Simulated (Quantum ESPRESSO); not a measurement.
# Band gap under strain: honeycomb BAs monolayer

Runs of a honeycomb BAs monolayer, by RPBE in Quantum ESPRESSO; each point is a run of its own.

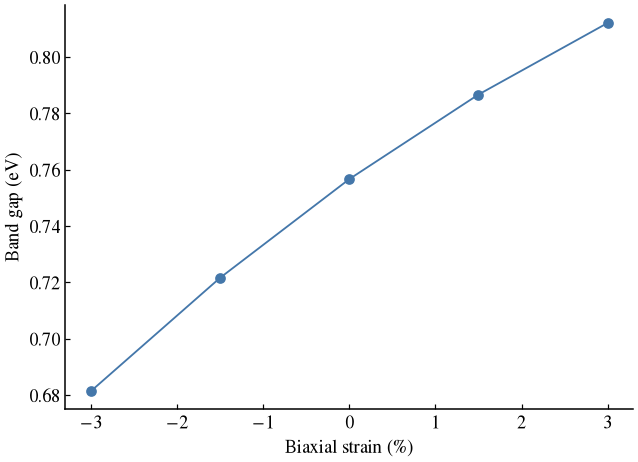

The gap is 0.76 eV in the starting cell, from which the strain counts, 0.68 eV at −3 % and 0.81 eV at +3 %. The gaps are taken between the mesh's k-points, so a finer mesh can make them a little smaller.

| Biaxial strain (%) | Band gap (eV) |
| --- | --- |
| −3 | 0.682 |
| −1.5 | 0.722 |
| 0 | 0.757 |
| 1.5 | 0.787 |
| 3 | 0.812 |

Unless a measurement is named, the values are calculated.

Run time: 3 min on 2 MPI ranks of Intel Xeon Platinum 8259CL at 2.50GHz (Skylake/Cascade Lake), shared host (Quantum ESPRESSO, whole script of 5 runs, RPBE, BAs, k-mesh 12×12×1, cutoff 40 Ry).

[This study's Quantum ESPRESSO runs used version 7.5.]
